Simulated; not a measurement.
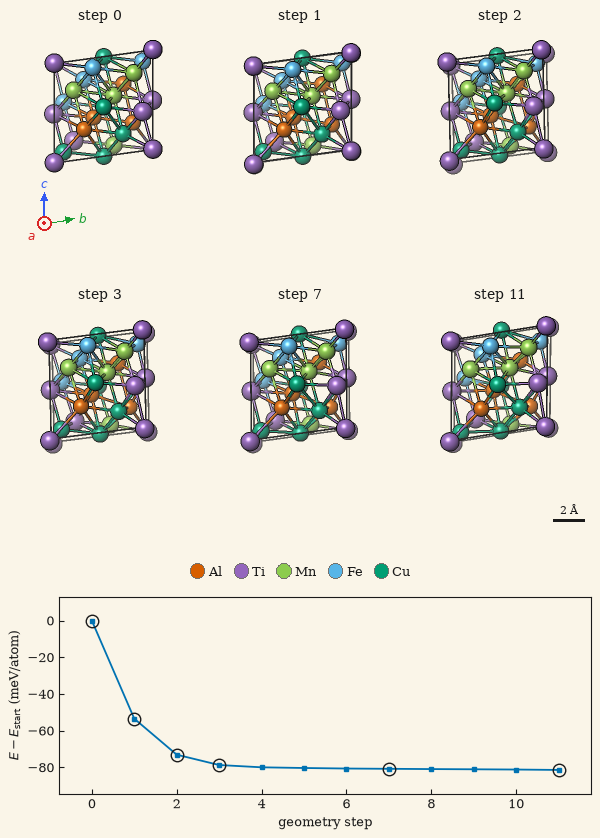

Frames of a relaxation of a crystal of TiMnAlFeCu (a generated structure, set up in P1) (coarse preliminary run), marked on the history of the run. A ball-and-stick model of the cell of the calculation, reduced to other axes, seen along the a axis. Lengths and directions refer to the drawn axes.

Case: elements placed on the bcc lattice at random.

Theory: DFT PBE, scalar-relativistic, plane waves, PAW. Settings: plane-wave cutoff 420 eV; k-point mesh 2 × 2 × 2; occupations gaussian; smearing width 0.1 eV; mesh shifted by (0.5, 0.5, 0.5); collinear spin; cell and atoms relaxed; force threshold 0.04 eV/Å; at most 50 steps.

### What happens along the run?

The run was cut off at its time limit before the relaxation converged, so the last structure is only a point on the way. The atom that moves furthest relative to the cell is an Al atom (0.44 Å roughly along [1 0 −3]). By element the largest moves are Al 0.44 Å, Ti 0.34 Å, Mn 0.30 Å, Fe 0.26 Å, Cu 0.21 Å. The volume changes by −4.4 %, with a 6.580 → 6.422 Å (−2.4 %), b 6.580 → 6.372 Å (−3.2 %), c 6.580 → 6.664 Å (+1.3 %), α 80.9° → 79.4°, β 80.9° → 79.6°, γ 80.9° → 84.2°. Among the contacts that change: Al–Al 2.622 → 3.090 Å, Al–Fe 3.061 → 2.665 Å, Al–Cu 2.986 → 2.619 Å, Cu–Ti 3.053 → 2.704 Å. The space group stays P1 (No. 1). After 11 geometry steps the energy has fallen by 81.4 meV per atom. The largest force component goes from 1.4 to 0.061 eV/Å. The pressure goes from −3.31 to 0.14 GPa. The program noted that the starting moments weren't kept. From step 0 to 1: Ti atoms move most (0.13 Å), volume −2.7 %, energy −53.4 meV per atom. From step 1 to 2: an Al atom moves most (0.17 Å), volume −2.3 %, energy −19.6 meV per atom. From step 2 to 3: Al and Mn atoms move most (0.07 Å), volume +0.4 %, energy −5.6 meV per atom. From step 3 to 7: Fe and Cu atoms move most (0.08 Å), volume +0.4 %, energy −2.1 meV per atom. From step 7 to 11: Al and Cu atoms move most (0.14 Å), volume −0.2 %, energy −0.6 meV per atom.

Limits of the set-up: the k-point mesh is coarse for a cell with partly filled bands.

The PBE cell relaxation behind this (20 atoms in its input) was stopped at its time limit after 12 min of wall time on 4 threads of Arm Neoverse V2, with a peak memory of 1.4 GiB. Launch command: `dft run input.yaml --threads 4 --pin off --max-ram 9216MiB --backend cpu --events-out ev --progress --plain --runs-dir out`. The host was shared, so the time is rough. The program was a development build.
